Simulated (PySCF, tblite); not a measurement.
**CH₄OSe, a complex of two parts: NMR shifts, interaction energy, infrared bands, spin-spin couplings, core binding energies and electronic excitations**

Wanted: the NMR shifts, interaction energy, infrared bands, spin-spin couplings, core binding energies and electronic excitations for `C=O` with `[SeH2]`.

Programs: tblite 0.8.0 and PySCF 2.14.0. All values are calculated, for the isolated system unless a continuum is named. Atoms count from 0, parts from 1.

## Step 1: The system as given

7 atoms, charge 0, multiplicity 1; geometry: rigid parts in contact. Parts: 1 = atoms 0–3, `C=O`, charge 0; 2 = atoms 4–6, `[SeH2]`, charge 0.

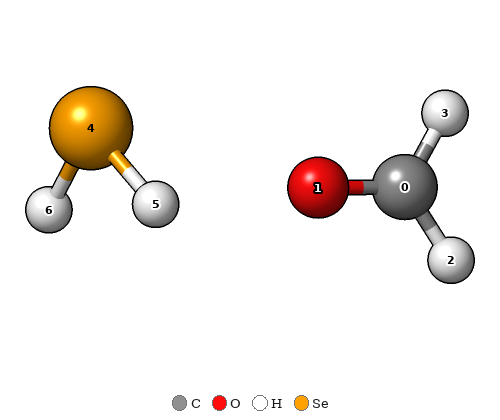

The starting geometry (carbon grey, oxygen red, hydrogen white, selenium orange), atoms numbered.

## Step 2: Bringing the parts together with GFN2-xTB

The job: settings as JSON, then the geometry in Å.

```
{"job": {"kind": "dock", "xc": "GFN2-xTB", "basis": "xTB"}, "charge": 0, "multiplicity": 1, "parts": [{"atoms": "0-3", "charge": 0, "multiplicity": 1}, {"atoms": "4-6", "charge": 0, "multiplicity": 1}]}
C      0.000739    -0.000148     0.000273
O      1.178912    -0.181532     0.008575
H     -0.731003    -0.825482    -0.008271
H     -0.448649     1.007161    -0.000577
Se     4.015023     0.222237     0.807282
H      3.420289    -0.735245    -0.084829
H      4.001332    -0.725242     1.888432
```

Method: GFN2-xTB search for minima from random contacts, gas phase.

Run with:

```bash
$ OMP_NUM_THREADS=1 python cluster_run.py task.json out
```

One launch serves the whole session: the jobs run in the order shown.

The program printed:

```text
step      E/eV     max force
  0    -309.09040    0.189
  1    -309.09140    0.153
  2    -309.09231    0.174
  3    -309.09288    0.139
  4    -309.09379    0.163
  5    -309.09660    0.300
  6    -309.09859    0.270
  7    -309.10171    0.200
  8    -309.10525    0.179
  9    -309.10877    0.144
 10    -309.11032    0.081
 11    -309.11075    0.080
 12    -309.11105    0.072
 13    -309.11142    0.064
 14    -309.11181    0.087
 15    -309.11225    0.090
 16    -309.11282    0.096
 17    -309.11364    0.109
 18    -309.11479    0.128
 19    -309.11640    0.152
 20    -309.11837    0.148
 21    -309.12051    0.322
 22    -309.11704    0.610
 23    -309.12420    0.171
 24    -309.12670    0.263
 25    -309.13677    0.244
 26    -309.14187    0.291
 27    -309.14286    0.230
 28    -309.14504    0.130
 29    -309.14567    0.087
 30    -309.14622    0.058
 31    -309.14638    0.022
 32    -309.14641    0.019
 33    -309.14646    0.022
 34    -309.14653    0.029
 35    -309.14665    0.042
 36    -309.14681    0.052
 37    -309.14708    0.072
 38    -309.14755    0.107
 39    -309.14842    0.158
 40    -309.14976    0.199
 41    -309.15124    0.181
 42    -309.15253    0.101
 43    -309.15296    0.079
 44    -309.15306    0.047
 45    -309.15298    0.162
 46    -309.15318    0.044
 47    -309.15322    0.037
 48    -309.15335    0.021
 49    -309.15337    0.017
 50    -309.15341    0.021
 51    -309.15343    0.026
 52    -309.15347    0.032
 53    -309.15355    0.040
 54    -309.15373    0.066
 55    -309.15415    0.100
 56    -309.15485    0.124
 57    -309.15565    0.173
 58    -309.15653    0.292
 59    -309.15807    0.142
 60    -309.15951    0.070
 61    -309.16002    0.128
 62    -309.16067    0.119
 63    -309.16189    0.088
 64    -309.16282    0.146
 65    -309.16382    0.192
 66    -309.16055    0.370
 67    -309.16429    0.173
 68    -309.16420    0.308
 69    -309.16565    0.059
 70    -309.16634    0.047
 71    -309.16515    0.291
 72    -309.16728    0.052
 73    -309.16785    0.068
 74    -309.16586    0.503
 75    -309.16906    0.016
 76    -309.16975    0.044
 77    -309.16621    0.557
 78    -309.17046    0.035
 79    -309.17097    0.044
 80    -309.16774    0.507
 81    -309.17160    0.034
 82    -309.17204    0.043
 83    -309.16857    0.513
 84    -309.17260    0.036
 85    -309.17298    0.044
 86    -309.16976    0.463
 87    -309.17352    0.040
 88    -309.17387    0.048
 89    -309.17080    0.515
 90    -309.17438    0.045
 91    -309.17471    0.047
 92    -309.17223    0.309
 93    -309.17520    0.058
 94    -309.17549    0.044
 95    -309.17366    0.386
 96    -309.17594    0.039
 97    -309.17618    0.041
 98    -309.17607    0.177
 99    -309.17668    0.036
100    -309.17687    0.039
101    -309.17714    0.103
102    -309.17742    0.032
103    -309.17760    0.019
104    -309.17789    0.020
105    -309.17801    0.028
106    -309.17812    0.038
107    -309.17818    0.082
108    -309.17832    0.056
109    -309.17859    0.034
110    -309.17929    0.046
111    -309.18034    0.106
112    -309.18098    0.110
113    -309.18146    0.077
114    -309.18195    0.076
115    -309.18246    0.070
116    -309.18297    0.084
117    -309.18353    0.123
118    -309.18457    0.130
119    -309.18502    0.045
120    -309.18519    0.054
121    -309.18537    0.053
122    -309.18550    0.046
123    -309.18571    0.037
124    -309.18577    0.043
125    -309.18590    0.048
126    -309.18610    0.063
127    -309.18626    0.063
128    -309.18640    0.055
129    -309.18656    0.034
130    -309.18668    0.033
131    -309.18677    0.027
132    -309.18681    0.011

distinct minima (kcal/mol above the one taken): 0.00 -1.35 -1.16
by PBE0-D3(BJ)/def2-SVP single points: 0.00 0.55 1.92
binding energy -4.621 kcal/mol
```

Step by step: (the energy doesn't fall at every step)

| step | energy from step 0 (eV) | largest force (eV/Å) |
| --- | --- | --- |
| 0 | 0.0000 | 0.1892 |
| 5 | -0.0062 | 0.2999 |
| 10 | -0.0199 | 0.0809 |
| 15 | -0.0219 | 0.0905 |
| 20 | -0.0280 | 0.1482 |
| 25 | -0.0464 | 0.2441 |
| 30 | -0.0558 | 0.0579 |
| 35 | -0.0563 | 0.0420 |
| 40 | -0.0594 | 0.1991 |
| 45 | -0.0626 | 0.1616 |
| 50 | -0.0630 | 0.0214 |
| 55 | -0.0638 | 0.0998 |
| 60 | -0.0691 | 0.0700 |
| 65 | -0.0734 | 0.1910 |
| 70 | -0.0759 | 0.0470 |
| 75 | -0.0787 | 0.0160 |
| 80 | -0.0773 | 0.5073 |
| 85 | -0.0826 | 0.0444 |
| 90 | -0.0840 | 0.0456 |
| 95 | -0.0833 | 0.3862 |
| 100 | -0.0865 | 0.0391 |
| 105 | -0.0876 | 0.0275 |
| 110 | -0.0889 | 0.0458 |
| 115 | -0.0921 | 0.0698 |
| 120 | -0.0948 | 0.0538 |
| 125 | -0.0955 | 0.0480 |
| 130 | -0.0963 | 0.0329 |
| 132 | -0.0964 | 0.0114 |

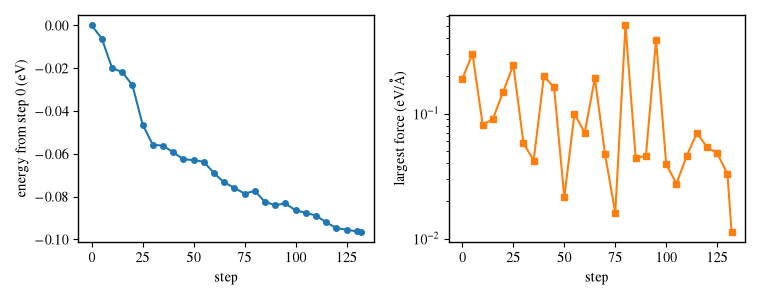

Energy and largest force along the relaxation.

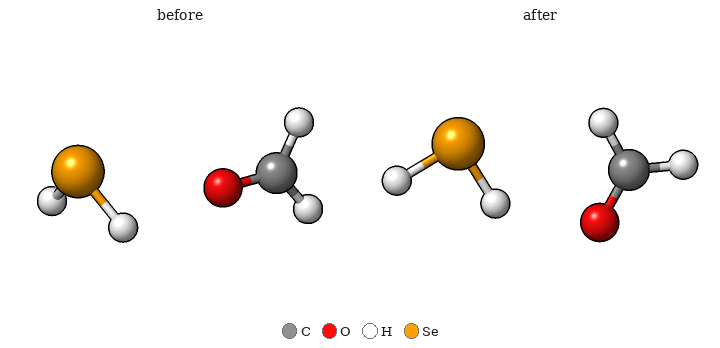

Before and after, at one scale.

Distances of close pairs at the start and the end, largest changes first:

| bond | before (Å) | after (Å) | change (Å) |
| --- | --- | --- | --- |
| Se4–H5 | 1.437 | 1.431 | -0.006 |
| Se4–H6 | 1.438 | 1.432 | -0.006 |
| C0–H2 | 1.103 | 1.100 | -0.003 |
| C0–H3 | 1.103 | 1.105 | +0.002 |
| C0–O1 | 1.192 | 1.194 | +0.002 |

Contacts between the parts in the structure taken on (a selection, picked against the atoms' radii; other short pairs can be missing):

| atoms | distance (Å) | kind (by distance and angle) | angle (°) |
| --- | --- | --- | --- |
| H5···O1 | 2.15 | hydrogen bond | 133 |

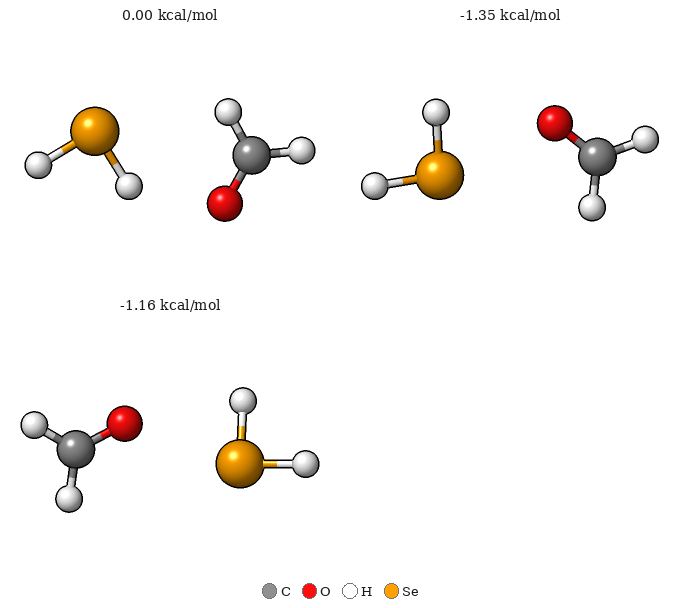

The minima found from 6 starts, with xTB energies counted from the one taken on, which the DFT single points put lowest.

## Step 3: Geometry optimisation at PBE0-D3(BJ)/def2-TZVPD

The job: settings as JSON, then the geometry in Å.

```
{"job": {"xc": "PBE0", "basis": "def2-TZVPD", "d3": "d3bj", "grid": 3, "kind": "geom", "shake": 0.01}, "charge": 0, "multiplicity": 1, "parts": [{"atoms": "0-3", "charge": 0, "multiplicity": 1}, {"atoms": "4-6", "charge": 0, "multiplicity": 1}]}
C      0.173179    -0.175209    -0.060535
O      0.727203    -1.197027    -0.026069
H     -0.929305    -0.073951    -0.348751
H      0.677719     0.813539     0.169148
Se     3.413842     0.409137     1.018923
H      2.735436    -0.775214     0.627111
H      4.669188    -0.273529     1.208210
```

The program printed:

```text
step   0  E = -2516.88256409  max force = 0.064223
step   1  E = -2516.88752819  max force = 0.008903
step   2  E = -2516.88781793  max force = 0.001473
step   3  E = -2516.88778900  max force = 0.004042
step   4  E = -2516.88784598  max force = 0.000836
step   5  E = -2516.88786157  max force = 0.000412
step   6  E = -2516.88787737  max force = 0.000922
step   7  E = -2516.88790231  max force = 0.000907
step   8  E = -2516.88793499  max force = 0.000246
step   9  E = -2516.88797106  max force = 0.000152
step  10  E = -2516.88800845  max force = 0.000144
step  11  E = -2516.88803820  max force = 0.000132
step  12  E = -2516.88804691  max force = 0.000132
optimisation converged
```

Run time: 3.2 min. Hardware: 1 thread of Intel Xeon Platinum 8175M at 2.50GHz, shared host; peak memory 0.65 GiB.

Along the way:

| step | energy from step 0 (eV) | largest force component (eV/Å) |
| --- | --- | --- |
| 0 | 0.0000 | 3.3025 |
| 1 | -0.1351 | 0.4578 |
| 2 | -0.1430 | 0.0757 |
| 3 | -0.1422 | 0.2078 |
| 4 | -0.1437 | 0.0430 |
| 5 | -0.1442 | 0.0212 |
| 6 | -0.1446 | 0.0474 |
| 7 | -0.1453 | 0.0466 |
| 8 | -0.1461 | 0.0126 |
| 9 | -0.1471 | 0.0078 |
| 10 | -0.1481 | 0.0074 |
| 11 | -0.1490 | 0.0068 |
| 12 | -0.1492 | 0.0068 |

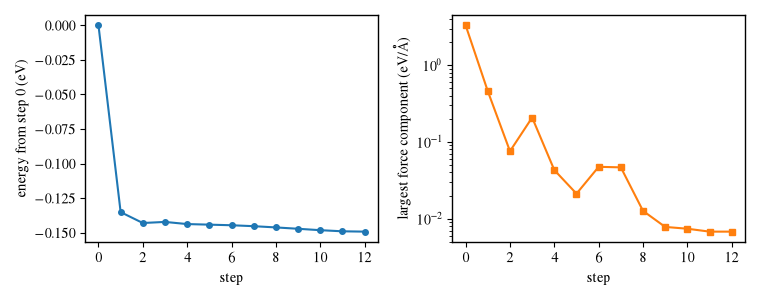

Energy and force, step by step.

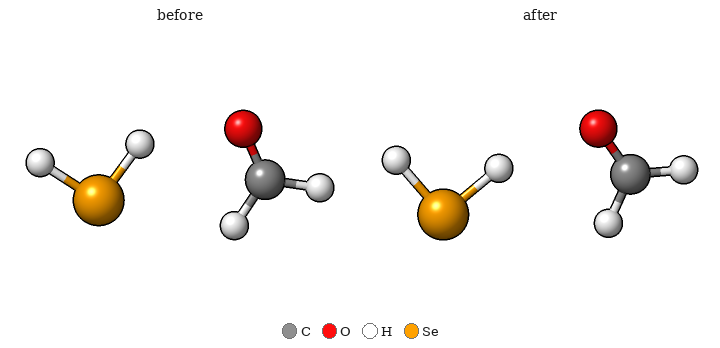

The geometry before (left) and after (right).

Distances of close pairs at the start and the end, largest changes first:

| bond | before (Å) | after (Å) | change (Å) |
| --- | --- | --- | --- |
| Se4–H5 | 1.420 | 1.473 | +0.053 |
| C0–H2 | 1.144 | 1.106 | -0.038 |
| C0–O1 | 1.163 | 1.198 | +0.035 |
| C0–H3 | 1.134 | 1.108 | -0.026 |
| Se4–H6 | 1.441 | 1.466 | +0.025 |

The next job starts from the end point, and lists it.

| at the end point | value |
| --- | --- |
| point group (found at 0.08 Å tolerance) | C1 |
| rotational constants (GHz, main isotopes) | 36.084, 1.615, 1.547 |
| dipole moment (D) | 2.22 |

Contacts at the end point (a selection, picked against the atoms' radii; other short pairs can be missing):

| atoms | distance (Å) | kind (by distance and angle) | angle (°) |
| --- | --- | --- | --- |
| H5···O1 | 2.20 | hydrogen bond | 161 |

Against the parts relaxed at this level the binding energy is -2.51 kcal/mol, without counterpoise.

## Step 4: Shielding tensors: PBE0/pcSseg-2

The job: settings as JSON, then the geometry in Å.

```
{"job": {"kind": "nmr", "xc": "PBE0", "basis": "pcSseg-2", "pop": true}, "charge": 0, "multiplicity": 1, "parts": [{"atoms": "0-3", "charge": 0, "multiplicity": 1}, {"atoms": "4-6", "charge": 0, "multiplicity": 1}]}
C      0.072811    -0.333845    -0.167412
O      0.807190    -1.261973     0.015977
H     -0.966987    -0.474581    -0.517795
H      0.397004     0.711370     0.004964
Se     3.661243     0.629815     1.221165
H      2.672760    -0.368855     0.777635
H      4.741356    -0.359433     1.154396
```

Level: GIAO PBE0/pcSseg-2 NMR shielding, non-relativistic, gas phase.

The program printed:

```text
coarse grid: 27584 points
cycle   1  E = -2516.8126400401  dE = -8.910e-01  |g| = 1.116e+00  |ddm| = 1.799e+00
cycle   2  E = -2516.4397090516  dE =  3.729e-01  |g| = 1.659e+00  |ddm| = 1.355e+00
cycle   3  E = -2516.8939910203  dE = -4.543e-01  |g| = 4.418e-01  |ddm| = 1.192e+00
cycle   4  E = -2516.9279221146  dE = -3.393e-02  |g| = 6.836e-02  |ddm| = 1.984e-01
cycle   5  E = -2516.9281844981  dE = -2.624e-04  |g| = 1.378e-02  |ddm| = 2.242e-02
cycle   6  E = -2516.9282001846  dE = -1.569e-05  |g| = 4.398e-03  |ddm| = 1.131e-02
cycle   7  E = -2516.9282042944  dE = -4.110e-06  |g| = 1.048e-03  |ddm| = 4.084e-03
final grid: 56984 points
cycle   8  E = -2516.9281976925  dE =  4.256e-07  |g| = 1.875e-03  |ddm| = 1.945e-03
cycle   9  E = -2516.9281956144  dE =  2.078e-06  |g| = 3.871e-03  |ddm| = 2.738e-03
cycle  10  E = -2516.9281983807  dE = -2.766e-06  |g| = 1.959e-04  |ddm| = 1.780e-03
cycle  11  E = -2516.9281983914  dE = -1.073e-08  |g| = 3.055e-05  |ddm| = 1.577e-04
cycle  12  E = -2516.9281983915  dE = -8.095e-11  |g| = 5.034e-06  |ddm| = 1.308e-05
converged SCF energy = -2516.9281983915

GIAO shielding tensors (ppm)
atom      isotropic    diamagn.    paramagn.     s11        s22        s33       span
  0 C      -21.415     250.392    -271.807   -110.344    -56.060    102.159    212.503
  1 O     -429.187     392.202    -821.389  -1178.698   -514.021    405.157   1583.855
  2 H       21.427      29.130      -7.703     21.056     21.114     22.111      1.055
  3 H       21.589      30.440      -8.851     19.414     20.561     24.791      5.376
  4 Se    2163.456    2999.154    -835.697   1867.204   2049.963   2573.202    705.998
  5 H       27.857      28.975      -1.117     17.645     21.326     44.602     26.957
  6 H       30.348      28.487       1.861     21.548     24.893     44.604     23.055

== part 1 alone, relaxed ==
coarse grid: 3416 points
cycle   1  E = -114.3202445981  dE =  2.189e-01  |g| = 7.132e-01  |ddm| = 1.270e+00
cycle   2  E = -113.9278763704  dE =  3.924e-01  |g| = 1.578e+00  |ddm| = 1.535e+00
cycle   3  E = -114.4208595831  dE = -4.930e-01  |g| = 3.599e-02  |ddm| = 1.203e+00
cycle   4  E = -114.4210695422  dE = -2.100e-04  |g| = 2.390e-02  |ddm| = 4.025e-02
cycle   5  E = -114.4211921806  dE = -1.226e-04  |g| = 5.771e-03  |ddm| = 1.432e-02
cycle   6  E = -114.4211983907  dE = -6.210e-06  |g| = 1.385e-03  |ddm| = 4.231e-03
final grid: 33160 points
cycle   7  E = -114.4186627112  dE = -8.885e-06  |g| = 9.982e-03  |ddm| = 1.588e-02
cycle   8  E = -114.4186050779  dE =  5.763e-05  |g| = 2.038e-02  |ddm| = 1.225e-02
cycle   9  E = -114.4186806183  dE = -7.554e-05  |g| = 7.077e-04  |ddm| = 9.051e-03
cycle  10  E = -114.4186807288  dE = -1.105e-07  |g| = 8.404e-05  |ddm| = 5.312e-04
cycle  11  E = -114.4186807303  dE = -1.546e-09  |g| = 1.999e-05  |ddm| = 5.164e-05
cycle  12  E = -114.4186807304  dE = -8.691e-11  |g| = 1.422e-06  |ddm| = 1.812e-05
converged SCF energy = -114.4186807304

GIAO shielding tensors (ppm)
atom      isotropic    diamagn.    paramagn.     s11        s22        s33       span
  0 C      -19.731     248.456    -268.187   -110.101    -47.466     98.375    208.476
  1 O     -447.095     392.444    -839.539  -1228.333   -526.457    413.504   1641.837
  2 H       21.343      28.906      -7.563     20.830     21.441     21.758      0.928
  3 H       21.349      28.911      -7.562     20.884     21.426     21.737      0.853

== part 2 alone, relaxed ==
coarse grid: 12280 points
cycle   1  E = -2402.4864938581  dE = -1.115e+00  |g| = 8.695e-01  |ddm| = 1.267e+00
cycle   2  E = -2402.4935234623  dE = -7.030e-03  |g| = 5.782e-01  |ddm| = 2.870e-01
cycle   3  E = -2402.5063257708  dE = -1.280e-02  |g| = 9.480e-02  |ddm| = 1.299e-01
cycle   4  E = -2402.5067334419  dE = -4.077e-04  |g| = 1.571e-02  |ddm| = 3.846e-02
cycle   5  E = -2402.5067858238  dE = -5.238e-05  |g| = 1.795e-03  |ddm| = 1.532e-02
cycle   6  E = -2402.5067868111  dE = -9.873e-07  |g| = 2.554e-04  |ddm| = 1.535e-03
final grid: 23824 points
cycle   7  E = -2402.5067662584  dE = -1.204e-08  |g| = 2.264e-04  |ddm| = 4.952e-04
cycle   8  E = -2402.5067662608  dE = -2.400e-09  |g| = 2.591e-04  |ddm| = 2.783e-04
cycle   9  E = -2402.5067662662  dE = -5.375e-09  |g| = 2.112e-05  |ddm| = 1.031e-04
cycle  10  E = -2402.5067662663  dE = -1.087e-10  |g| = 1.974e-06  |ddm| = 1.804e-05
converged SCF energy = -2402.5067662663

GIAO shielding tensors (ppm)
atom      isotropic    diamagn.    paramagn.     s11        s22        s33       span
  0 Se    2118.917    2998.555    -879.638   1804.038   2009.254   2543.459    739.422
  1 H       30.111      29.215       0.896     21.481     24.685     44.166     22.684
  2 H       30.111      29.215       0.896     21.481     24.685     44.166     22.684
```

Run time: 27 s. Hardware: 1 thread of Intel Xeon Platinum 8175M at 2.50GHz, shared host; peak memory 0.73 GiB.

No reference compound was run at this level, so shieldings alone are listed.

| atoms | environment | σ (ppm) |
| --- | --- | --- |
| C0 | carbon bonded to O, 2 H | -21.4 |
| H2 | hydrogen on a carbon bonded to O | 21.43 |
| H3 | hydrogen on a carbon bonded to O | 21.59 |
| H5 | hydrogen on a selenium | 27.86 |
| H6 | hydrogen on a selenium | 30.35 |
| O1 | oxygen bonded to C | -429.2 |
| Se4 | selenium bonded to 2 H | 2163 |

Charges from the same density, by scheme (e):

| atoms | Mulliken | IAO | Hirshfeld | ESP fit |
| --- | --- | --- | --- | --- |
| C0 | 0.28 | 0.14 | 0.12 | 0.23 |
| O1 | -0.34 | -0.36 | -0.18 | -0.32 |
| Se4 | -0.21 | -0.17 | -0.09 | -0.27 |

Hirshfeld charges:

| atom | value (e) |
| --- | --- |
| C0 | 0.12 |
| O1 | -0.18 |
| H2 | 0.06 |
| H3 | 0.05 |
| Se4 | -0.09 |
| H5 | 0.01 |
| H6 | 0.03 |

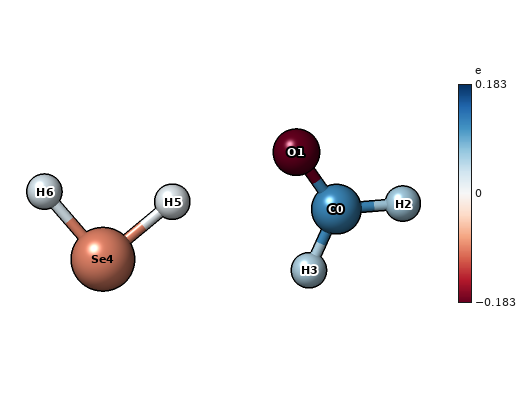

Hirshfeld charges, as colours on the atoms.

Mayer bond orders: C0–O1 2.01.

What binding changes (parts relaxed alone, same level, their own basis):

| atom | σ alone (ppm) | σ in the cluster | shift on binding (ppm) |
| --- | --- | --- | --- |
| Se4 | 2118.92 | 2163.46 | -44.54 |
| O1 | -447.10 | -429.19 | -17.91 |
| C0 | -19.73 | -21.42 | +1.68 |
| H5 | 30.11 | 27.86 | +2.25 |
| H3 | 21.35 | 21.59 | -0.24 |
| H6 | 30.11 | 30.35 | -0.24 |
| H2 | 21.34 | 21.43 | -0.08 |

(Part 1 of 4 ends here.)
